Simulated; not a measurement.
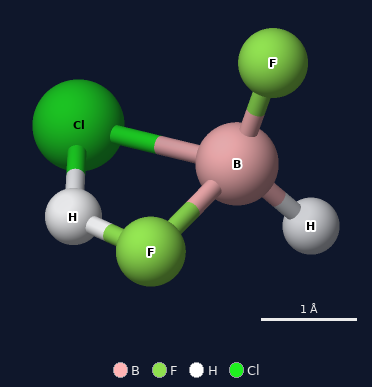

*The input geometry (ball-and-stick view, seen at a tilt).*

Bond lengths as drawn: B–Cl 2.04 Å, B–F 1.33 to 1.58 Å, B–H 1.21 Å, Cl–H 1.59 Å and F–H 1.16 Å.

# Molecular dynamics, with input and output: BH₂ClF₂ (part 1 of 5)

- system: BH₂ClF₂
- method: RKS PBE/def2-SVP

It belongs to a series of runs on one base structure; here: dynamics from the highest image of the converged band.

The input
```yaml
crystal:
  periodic: [false, false, false]
  atoms:
    - { symbol: B, position_ang: [0.007149, 0.224424, 0.012462] }
    - { symbol: F, position_ang: [0.02356, -0.124453, 1.554591] }
    - { symbol: F, position_ang: [1.160873, -0.155857, -0.52912] }
    - { symbol: H, position_ang: [-1.060241, -0.043678, -0.485735] }
    - { symbol: Cl, position_ang: [0.06104, 2.186703, 0.552461] }
    - { symbol: H, position_ang: [0.06742, 1.027161, 1.641941] }
basis:
  gaussian: { orbitals: def2-SVP }
hamiltonian:
  xc: pbe
md:
  timestep: 0.5
  n_steps: 200
  ensemble: nve
  temperature: 100.0
  initial_velocities: maxwell_boltzmann
  seed: 5764
```

Run on 1 thread of Arm Neoverse V2, 24 GiB of memory available, shared host.

Run as:
```bash
dft run input.yaml --threads 1 --pin off --max-ram 2048MiB --backend cpu --events-out ev --progress --plain --runs-dir out
```

What the program printed
```
Engine: dft, aarch64-unknown-linux-gnu
Functional definition: PBE
  parameter kappa = 0.804
  parameter beta = 0.06672455060314922
  exchange = pbe_x(kappa = kappa, mu = beta*pi^2/3)
  correlation = pbe_c(beta = beta)
761 factors; their error is unknown
mean field evaluation 1: about -18645.6445 eV, gradient 3.2e1 eV
mean field evaluation 2: about -18642.2435 eV, gradient 5.8e1 eV
mean field evaluation 4: about -18647.3465 eV, gradient 1.2e0 eV
mean field evaluation 8: about -18647.3496 eV, gradient 4.1e-2 eV
mean field evaluation 16: about -18647.3109 eV, gradient 3.8e-5 eV
mean field -18647.31087114 eV, -685.2760349130 hartree, gradient 3.8e-5 eV, S^2 0.000000; 0 other end points of the search recorded, 0 dependent functions left out
the calculation of the forces begins
reference -18647.31089702 eV, -685.2760358640 hartree; 21, 21 occupied and 49, 49 virtual orbitals, 761 factors
md step     0: t =     0.00 fs  T =   100.0 K  F+E_penalty+E_count = -18647.31087114 eV  E_kin = 0.051704 eV  conserved = -18647.25916714 eV  (24 SCF iters)
these checks for a lower state are left out or cut short: starts, cluster_reference, orbital_swaps, neighbouring_geometries, increment
761 factors; their error is unknown
mean field -18647.31046924 eV, -685.2760201437 hartree, gradient 9.0e-6 eV, S^2 0.000000; 0 other end points of the search recorded, 0 dependent functions left out
the calculation of the forces begins
reference -18647.31049512 eV, -685.2760210945 hartree; 21, 21 occupied and 49, 49 virtual orbitals, 761 factors
md step     1: t =     0.50 fs  T =    99.2 K  F+E_penalty+E_count = -18647.31046924 eV  E_kin = 0.051303 eV  conserved = -18647.25916575 eV  (28 SCF iters)
[... from here on the SCF iterations and repeated set-up lines of each step are left out, up to the last step ...]
md step     2: t =     1.00 fs  T =    96.9 K  F+E_penalty+E_count = -18647.30928534 eV  E_kin = 0.050124 eV  conserved = -18647.25916156 eV  (29 SCF iters)
md step     3: t =     1.50 fs  T =    93.3 K  F+E_penalty+E_count = -18647.30738619 eV  E_kin = 0.048231 eV  conserved = -18647.25915498 eV  (29 SCF iters)
md step     4: t =     2.00 fs  T =    88.4 K  F+E_penalty+E_count = -18647.30487687 eV  E_kin = 0.045730 eV  conserved = -18647.25914655 eV  (28 SCF iters)
md step     5: t =     2.50 fs  T =    82.7 K  F+E_penalty+E_count = -18647.30189186 eV  E_kin = 0.042755 eV  conserved = -18647.25913695 eV  (28 SCF iters)
md step     6: t =     3.00 fs  T =    76.3 K  F+E_penalty+E_count = -18647.29858461 eV  E_kin = 0.039458 eV  conserved = -18647.25912680 eV  (28 SCF iters)
md step     7: t =     3.50 fs  T =    69.6 K  F+E_penalty+E_count = -18647.29511714 eV  E_kin = 0.036000 eV  conserved = -18647.25911673 eV  (28 SCF iters)
md step     8: t =     4.00 fs  T =    62.9 K  F+E_penalty+E_count = -18647.29165034 eV  E_kin = 0.032543 eV  conserved = -18647.25910723 eV  (29 SCF iters)
md step     9: t =     4.50 fs  T =    56.5 K  F+E_penalty+E_count = -18647.28833592 eV  E_kin = 0.029237 eV  conserved = -18647.25909878 eV  (28 SCF iters)
md step    10: t =     5.00 fs  T =    50.7 K  F+E_penalty+E_count = -18647.28530967 eV  E_kin = 0.026218 eV  conserved = -18647.25909158 eV  (29 SCF iters)
md step    11: t =     5.50 fs  T =    45.6 K  F+E_penalty+E_count = -18647.28268662 eV  E_kin = 0.023601 eV  conserved = -18647.25908594 eV  (22 SCF iters)
md step    12: t =     6.00 fs  T =    41.5 K  F+E_penalty+E_count = -18647.28055664 eV  E_kin = 0.021475 eV  conserved = -18647.25908208 eV  (22 SCF iters)
md step    13: t =     6.50 fs  T =    38.5 K  F+E_penalty+E_count = -18647.27898120 eV  E_kin = 0.019901 eV  conserved = -18647.25908016 eV  (23 SCF iters)
md step    14: t =     7.00 fs  T =    36.6 K  F+E_penalty+E_count = -18647.27799084 eV  E_kin = 0.018911 eV  conserved = -18647.25908027 eV  (22 SCF iters)
md step    15: t =     7.50 fs  T =    35.8 K  F+E_penalty+E_count = -18647.27758381 eV  E_kin = 0.018501 eV  conserved = -18647.25908240 eV  (22 SCF iters)
md step    16: t =     8.00 fs  T =    36.1 K  F+E_penalty+E_count = -18647.27772635 eV  E_kin = 0.018640 eV  conserved = -18647.25908638 eV  (23 SCF iters)
md step    17: t =     8.50 fs  T =    37.3 K  F+E_penalty+E_count = -18647.27835489 eV  E_kin = 0.019263 eV  conserved = -18647.25909196 eV  (23 SCF iters)
md step    18: t =     9.00 fs  T =    39.2 K  F+E_penalty+E_count = -18647.27938056 eV  E_kin = 0.020282 eV  conserved = -18647.25909869 eV  (26 SCF iters)
md step    19: t =     9.50 fs  T =    41.8 K  F+E_penalty+E_count = -18647.28069637 eV  E_kin = 0.021590 eV  conserved = -18647.25910647 eV  (28 SCF iters)
md step    20: t =    10.00 fs  T =    44.6 K  F+E_penalty+E_count = -18647.28218402 eV  E_kin = 0.023070 eV  conserved = -18647.25911381 eV  (29 SCF iters)
md step    21: t =    10.50 fs  T =    47.6 K  F+E_penalty+E_count = -18647.28372614 eV  E_kin = 0.024606 eV  conserved = -18647.25912055 eV  (27 SCF iters)
md step    22: t =    11.00 fs  T =    50.5 K  F+E_penalty+E_count = -18647.28521425 eV  E_kin = 0.026088 eV  conserved = -18647.25912612 eV  (27 SCF iters)
md step    23: t =    11.50 fs  T =    53.0 K  F+E_penalty+E_count = -18647.28655799 eV  E_kin = 0.027428 eV  conserved = -18647.25913009 eV  (27 SCF iters)
md step    24: t =    12.00 fs  T =    55.2 K  F+E_penalty+E_count = -18647.28769203 eV  E_kin = 0.028560 eV  conserved = -18647.25913221 eV  (27 SCF iters)
md step    25: t =    12.50 fs  T =    57.0 K  F+E_penalty+E_count = -18647.28858038 eV  E_kin = 0.029448 eV  conserved = -18647.25913239 eV  (27 SCF iters)
md step    26: t =    13.00 fs  T =    58.2 K  F+E_penalty+E_count = -18647.28921780 eV  E_kin = 0.030087 eV  conserved = -18647.25913073 eV  (27 SCF iters)
md step    27: t =    13.50 fs  T =    59.0 K  F+E_penalty+E_count = -18647.28962846 eV  E_kin = 0.030501 eV  conserved = -18647.25912747 eV  (27 SCF iters)
md step    28: t =    14.00 fs  T =    59.5 K  F+E_penalty+E_count = -18647.28986234 eV  E_kin = 0.030739 eV  conserved = -18647.25912292 eV  (27 SCF iters)
md step    29: t =    14.50 fs  T =    59.7 K  F+E_penalty+E_count = -18647.28999022 eV  E_kin = 0.030873 eV  conserved = -18647.25911743 eV  (27 SCF iters)
md step    30: t =    15.00 fs  T =    59.9 K  F+E_penalty+E_count = -18647.29009818 eV  E_kin = 0.030987 eV  conserved = -18647.25911134 eV  (27 SCF iters)
md step    31: t =    15.50 fs  T =    60.3 K  F+E_penalty+E_count = -18647.29028250 eV  E_kin = 0.031178 eV  conserved = -18647.25910489 eV  (27 SCF iters)
md step    32: t =    16.00 fs  T =    61.0 K  F+E_penalty+E_count = -18647.29064550 eV  E_kin = 0.031547 eV  conserved = -18647.25909837 eV  (26 SCF iters)
md step    33: t =    16.50 fs  T =    62.3 K  F+E_penalty+E_count = -18647.29129209 eV  E_kin = 0.032200 eV  conserved = -18647.25909171 eV  (27 SCF iters)
md step    34: t =    17.00 fs  T =    64.3 K  F+E_penalty+E_count = -18647.29232819 eV  E_kin = 0.033243 eV  conserved = -18647.25908511 eV  (27 SCF iters)
md step    35: t =    17.50 fs  T =    67.3 K  F+E_penalty+E_count = -18647.29385873 eV  E_kin = 0.034780 eV  conserved = -18647.25907865 eV  (27 SCF iters)
md step    36: t =    18.00 fs  T =    71.4 K  F+E_penalty+E_count = -18647.29598607 eV  E_kin = 0.036914 eV  conserved = -18647.25907247 eV  (27 SCF iters)
md step    37: t =    18.50 fs  T =    76.9 K  F+E_penalty+E_count = -18647.29880783 eV  E_kin = 0.039741 eV  conserved = -18647.25906678 eV  (28 SCF iters)
md step    38: t =    19.00 fs  T =    83.8 K  F+E_penalty+E_count = -18647.30241396 eV  E_kin = 0.043352 eV  conserved = -18647.25906180 eV  (25 SCF iters)
md step    39: t =    19.50 fs  T =    92.5 K  F+E_penalty+E_count = -18647.30688311 eV  E_kin = 0.047825 eV  conserved = -18647.25905789 eV  (28 SCF iters)
md step    40: t =    20.00 fs  T =   102.9 K  F+E_penalty+E_count = -18647.31227812 eV  E_kin = 0.053223 eV  conserved = -18647.25905522 eV  (28 SCF iters)
md step    41: t =    20.50 fs  T =   115.2 K  F+E_penalty+E_count = -18647.31864210 eV  E_kin = 0.059588 eV  conserved = -18647.25905410 eV  (28 SCF iters)
md step    42: t =    21.00 fs  T =   129.5 K  F+E_penalty+E_count = -18647.32599441 eV  E_kin = 0.066940 eV  conserved = -18647.25905478 eV  (27 SCF iters)
md step    43: t =    21.50 fs  T =   145.6 K  F+E_penalty+E_count = -18647.33432799 eV  E_kin = 0.075270 eV  conserved = -18647.25905758 eV  (27 SCF iters)
md step    44: t =    22.00 fs  T =   163.5 K  F+E_penalty+E_count = -18647.34360733 eV  E_kin = 0.084545 eV  conserved = -18647.25906210 eV  (27 SCF iters)
md step    45: t =    22.50 fs  T =   183.2 K  F+E_penalty+E_count = -18647.35377024 eV  E_kin = 0.094702 eV  conserved = -18647.25906839 eV  (26 SCF iters)
md step    46: t =    23.00 fs  T =   204.3 K  F+E_penalty+E_count = -18647.36472996 eV  E_kin = 0.105654 eV  conserved = -18647.25907616 eV  (26 SCF iters)
md step    47: t =    23.50 fs  T =   226.9 K  F+E_penalty+E_count = -18647.37638061 eV  E_kin = 0.117296 eV  conserved = -18647.25908496 eV  (26 SCF iters)
md step    48: t =    24.00 fs  T =   250.5 K  F+E_penalty+E_count = -18647.38860506 eV  E_kin = 0.129511 eV  conserved = -18647.25909414 eV  (26 SCF iters)
md step    49: t =    24.50 fs  T =   275.0 K  F+E_penalty+E_count = -18647.40128513 eV  E_kin = 0.142182 eV  conserved = -18647.25910289 eV  (26 SCF iters)
md step    50: t =    25.00 fs  T =   300.2 K  F+E_penalty+E_count = -18647.41431415 eV  E_kin = 0.155204 eV  conserved = -18647.25911030 eV  (26 SCF iters)
md step    51: t =    25.50 fs  T =   325.9 K  F+E_penalty+E_count = -18647.42761051 eV  E_kin = 0.168495 eV  conserved = -18647.25911547 eV  (26 SCF iters)
md step    52: t =    26.00 fs  T =   352.0 K  F+E_penalty+E_count = -18647.44113050 eV  E_kin = 0.182013 eV  conserved = -18647.25911769 eV  (26 SCF iters)
md step    53: t =    26.50 fs  T =   378.6 K  F+E_penalty+E_count = -18647.45487752 eV  E_kin = 0.195761 eV  conserved = -18647.25911685 eV  (24 SCF iters)
md step    54: t =    27.00 fs  T =   405.8 K  F+E_penalty+E_count = -18647.46890285 eV  E_kin = 0.209790 eV  conserved = -18647.25911316 eV  (24 SCF iters)
md step    55: t =    27.50 fs  T =   433.6 K  F+E_penalty+E_count = -18647.48329692 eV  E_kin = 0.224189 eV  conserved = -18647.25910836 eV  (24 SCF iters)
md step    56: t =    28.00 fs  T =   462.4 K  F+E_penalty+E_count = -18647.49816554 eV  E_kin = 0.239061 eV  conserved = -18647.25910425 eV  (24 SCF iters)
md step    57: t =    28.50 fs  T =   492.2 K  F+E_penalty+E_count = -18647.51359814 eV  E_kin = 0.254495 eV  conserved = -18647.25910344 eV  (24 SCF iters)
md step    58: t =    29.00 fs  T =   523.2 K  F+E_penalty+E_count = -18647.52963021 eV  E_kin = 0.270522 eV  conserved = -18647.25910795 eV  (24 SCF iters)
md step    59: t =    29.50 fs  T =   555.3 K  F+E_penalty+E_count = -18647.54621306 eV  E_kin = 0.287094 eV  conserved = -18647.25911903 eV  (24 SCF iters)
md step    60: t =    30.00 fs  T =   588.1 K  F+E_penalty+E_count = -18647.56319890 eV  E_kin = 0.304063 eV  conserved = -18647.25913602 eV  (24 SCF iters)
md step    61: t =    30.50 fs  T =   621.2 K  F+E_penalty+E_count = -18647.58034956 eV  E_kin = 0.321193 eV  conserved = -18647.25915667 eV  (24 SCF iters)
md step    62: t =    31.00 fs  T =   654.1 K  F+E_penalty+E_count = -18647.59736926 eV  E_kin = 0.338190 eV  conserved = -18647.25917898 eV  (24 SCF iters)
md step    63: t =    31.50 fs  T =   686.1 K  F+E_penalty+E_count = -18647.61394821 eV  E_kin = 0.354748 eV  conserved = -18647.25919971 eV  (24 SCF iters)
md step    64: t =    32.00 fs  T =   716.8 K  F+E_penalty+E_count = -18647.62981152 eV  E_kin = 0.370595 eV  conserved = -18647.25921631 eV  (24 SCF iters)
md step    65: t =    32.50 fs  T =   745.6 K  F+E_penalty+E_count = -18647.64475617 eV  E_kin = 0.385528 eV  conserved = -18647.25922775 eV  (24 SCF iters)
md step    66: t =    33.00 fs  T =   772.5 K  F+E_penalty+E_count = -18647.65866706 eV  E_kin = 0.399433 eV  conserved = -18647.25923433 eV  (24 SCF iters)
md step    67: t =    33.50 fs  T =   797.4 K  F+E_penalty+E_count = -18647.67151129 eV  E_kin = 0.412274 eV  conserved = -18647.25923741 eV  (24 SCF iters)
md step    68: t =    34.00 fs  T =   820.2 K  F+E_penalty+E_count = -18647.68331509 eV  E_kin = 0.424076 eV  conserved = -18647.25923885 eV  (24 SCF iters)
md step    69: t =    34.50 fs  T =   841.1 K  F+E_penalty+E_count = -18647.69413267 eV  E_kin = 0.434892 eV  conserved = -18647.25924017 eV  (24 SCF iters)
md step    70: t =    35.00 fs  T =   860.2 K  F+E_penalty+E_count = -18647.70401904 eV  E_kin = 0.444777 eV  conserved = -18647.25924241 eV  (24 SCF iters)
md step    71: t =    35.50 fs  T =   877.6 K  F+E_penalty+E_count = -18647.71301375 eV  E_kin = 0.453769 eV  conserved = -18647.25924459 eV  (23 SCF iters)
md step    72: t =    36.00 fs  T =   893.4 K  F+E_penalty+E_count = -18647.72114578 eV  E_kin = 0.461900 eV  conserved = -18647.25924537 eV  (23 SCF iters)
md step    73: t =    36.50 fs  T =   907.5 K  F+E_penalty+E_count = -18647.72845471 eV  E_kin = 0.469212 eV  conserved = -18647.25924230 eV  (23 SCF iters)
md step    74: t =    37.00 fs  T =   920.2 K  F+E_penalty+E_count = -18647.73502712 eV  E_kin = 0.475794 eV  conserved = -18647.25923276 eV  (23 SCF iters)
md step    75: t =    37.50 fs  T =   931.9 K  F+E_penalty+E_count = -18647.74103641 eV  E_kin = 0.481822 eV  conserved = -18647.25921451 eV  (24 SCF iters)
md step    76: t =    38.00 fs  T =   943.0 K  F+E_penalty+E_count = -18647.74677436 eV  E_kin = 0.487587 eV  conserved = -18647.25918726 eV  (24 SCF iters)
md step    77: t =    38.50 fs  T =   954.5 K  F+E_penalty+E_count = -18647.75265769 eV  E_kin = 0.493505 eV  conserved = -18647.25915307 eV  (24 SCF iters)
md step    78: t =    39.00 fs  T =   967.2 K  F+E_penalty+E_count = -18647.75919948 eV  E_kin = 0.500083 eV  conserved = -18647.25911620 eV  (24 SCF iters)
md step    79: t =    39.50 fs  T =   982.2 K  F+E_penalty+E_count = -18647.76694399 eV  E_kin = 0.507861 eV  conserved = -18647.25908309 eV  (25 SCF iters)
md step    80: t =    40.00 fs  T =  1000.5 K  F+E_penalty+E_count = -18647.77637337 eV  E_kin = 0.517313 eV  conserved = -18647.25906029 eV  (24 SCF iters)
md step    81: t =    40.50 fs  T =  1022.7 K  F+E_penalty+E_count = -18647.78781067 eV  E_kin = 0.528758 eV  conserved = -18647.25905289 eV  (24 SCF iters)
md step    82: t =    41.00 fs  T =  1048.8 K  F+E_penalty+E_count = -18647.80134482 eV  E_kin = 0.542282 eV  conserved = -18647.25906311 eV  (24 SCF iters)
md step    83: t =    41.50 fs  T =  1078.7 K  F+E_penalty+E_count = -18647.81679909 eV  E_kin = 0.557710 eV  conserved = -18647.25908944 eV  (24 SCF iters)
md step    84: t =    42.00 fs  T =  1111.4 K  F+E_penalty+E_count = -18647.83375389 eV  E_kin = 0.574626 eV  conserved = -18647.25912765 eV  (24 SCF iters)
md step    85: t =    42.50 fs  T =  1145.8 K  F+E_penalty+E_count = -18647.85161543 eV  E_kin = 0.592444 eV  conserved = -18647.25917101 eV  (24 SCF iters)
md step    86: t =    43.00 fs  T =  1180.8 K  F+E_penalty+E_count = -18647.86971433 eV  E_kin = 0.610501 eV  conserved = -18647.25921315 eV  (24 SCF iters)
md step    87: t =    43.50 fs  T =  1214.9 K  F+E_penalty+E_count = -18647.88740373 eV  E_kin = 0.628155 eV  conserved = -18647.25924874 eV  (24 SCF iters)
md step    88: t =    44.00 fs  T =  1247.2 K  F+E_penalty+E_count = -18647.90413670 eV  E_kin = 0.644862 eV  conserved = -18647.25927501 eV  (24 SCF iters)
md step    89: t =    44.50 fs  T =  1276.9 K  F+E_penalty+E_count = -18647.91950710 eV  E_kin = 0.660215 eV  conserved = -18647.25929160 eV  (24 SCF iters)
md step    90: t =    45.00 fs  T =  1303.5 K  F+E_penalty+E_count = -18647.93325378 eV  E_kin = 0.673954 eV  conserved = -18647.25929990 eV  (24 SCF iters)
md step    91: t =    45.50 fs  T =  1326.7 K  F+E_penalty+E_count = -18647.94523689 eV  E_kin = 0.685935 eV  conserved = -18647.25930234 eV  (24 SCF iters)
md step    92: t =    46.00 fs  T =  1346.3 K  F+E_penalty+E_count = -18647.95539930 eV  E_kin = 0.696098 eV  conserved = -18647.25930137 eV  (24 SCF iters)
md step    93: t =    46.50 fs  T =  1362.4 K  F+E_penalty+E_count = -18647.96372676 eV  E_kin = 0.704428 eV  conserved = -18647.25929895 eV  (24 SCF iters)
md step    94: t =    47.00 fs  T =  1375.0 K  F+E_penalty+E_count = -18647.97021718 eV  E_kin = 0.710921 eV  conserved = -18647.25929615 eV  (25 SCF iters)
md step    95: t =    47.50 fs  T =  1384.0 K  F+E_penalty+E_count = -18647.97486569 eV  E_kin = 0.715573 eV  conserved = -18647.25929279 eV  (25 SCF iters)
md step    96: t =    48.00 fs  T =  1389.4 K  F+E_penalty+E_count = -18647.97766939 eV  E_kin = 0.718382 eV  conserved = -18647.25928732 eV  (25 SCF iters)
md step    97: t =    48.50 fs  T =  1391.3 K  F+E_penalty+E_count = -18647.97865169 eV  E_kin = 0.719374 eV  conserved = -18647.25927801 eV  (25 SCF iters)
md step    98: t =    49.00 fs  T =  1389.9 K  F+E_penalty+E_count = -18647.97789763 eV  E_kin = 0.718635 eV  conserved = -18647.25926233 eV  (25 SCF iters)
md step    99: t =    49.50 fs  T =  1385.5 K  F+E_penalty+E_count = -18647.97559369 eV  E_kin = 0.716355 eV  conserved = -18647.25923868 eV  (25 SCF iters)
md step   100: t =    50.00 fs  T =  1378.7 K  F+E_penalty+E_count = -18647.97205444 eV  E_kin = 0.712847 eV  conserved = -18647.25920705 eV  (24 SCF iters)
md step   101: t =    50.50 fs  T =  1370.4 K  F+E_penalty+E_count = -18647.96772388 eV  E_kin = 0.708554 eV  conserved = -18647.25916964 eV  (25 SCF iters)
md step   102: t =    51.00 fs  T =  1361.6 K  F+E_penalty+E_count = -18647.96314268 eV  E_kin = 0.704012 eV  conserved = -18647.25913071 eV  (24 SCF iters)
md step   103: t =    51.50 fs  T =  1353.4 K  F+E_penalty+E_count = -18647.95888329 eV  E_kin = 0.699788 eV  conserved = -18647.25909566 eV  (24 SCF iters)
md step   104: t =    52.00 fs  T =  1346.9 K  F+E_penalty+E_count = -18647.95546714 eV  E_kin = 0.696398 eV  conserved = -18647.25906950 eV  (24 SCF iters)
md step   105: t =    52.50 fs  T =  1342.7 K  F+E_penalty+E_count = -18647.95328704 eV  E_kin = 0.694232 eV  conserved = -18647.25905537 eV  (24 SCF iters)
md step   106: t =    53.00 fs  T =  1341.3 K  F+E_penalty+E_count = -18647.95255870 eV  E_kin = 0.693505 eV  conserved = -18647.25905343 eV  (24 SCF iters)
md step   107: t =    53.50 fs  T =  1342.7 K  F+E_penalty+E_count = -18647.95331644 eV  E_kin = 0.694255 eV  conserved = -18647.25906108 eV  (24 SCF iters)
md step   108: t =    54.00 fs  T =  1346.9 K  F+E_penalty+E_count = -18647.95545169 eV  E_kin = 0.696378 eV  conserved = -18647.25907388 eV  (24 SCF iters)
md step   109: t =    54.50 fs  T =  1353.3 K  F+E_penalty+E_count = -18647.95877866 eV  E_kin = 0.699691 eV  conserved = -18647.25908734 eV  (24 SCF iters)
md step   110: t =    55.00 fs  T =  1361.6 K  F+E_penalty+E_count = -18647.96310227 eV  E_kin = 0.704004 eV  conserved = -18647.25909836 eV  (24 SCF iters)
md step   111: t =    55.50 fs  T =  1371.6 K  F+E_penalty+E_count = -18647.96826645 eV  E_kin = 0.709161 eV  conserved = -18647.25910572 eV  (25 SCF iters)
md step   112: t =    56.00 fs  T =  1383.0 K  F+E_penalty+E_count = -18647.97417136 eV  E_kin = 0.715061 eV  conserved = -18647.25911031 eV  (25 SCF iters)
md step   113: t =    56.50 fs  T =  1395.7 K  F+E_penalty+E_count = -18647.98075850 eV  E_kin = 0.721644 eV  conserved = -18647.25911462 eV  (25 SCF iters)
md step   114: t =    57.00 fs  T =  1409.7 K  F+E_penalty+E_count = -18647.98797293 eV  E_kin = 0.728851 eV  conserved = -18647.25912144 eV  (25 SCF iters)
md step   115: t =    57.50 fs  T =  1424.6 K  F+E_penalty+E_count = -18647.99571783 eV  E_kin = 0.736584 eV  conserved = -18647.25913350 eV  (25 SCF iters)
md step   116: t =    58.00 fs  T =  1440.2 K  F+E_penalty+E_count = -18648.00381412 eV  E_kin = 0.744662 eV  conserved = -18647.25915210 eV  (25 SCF iters)
```
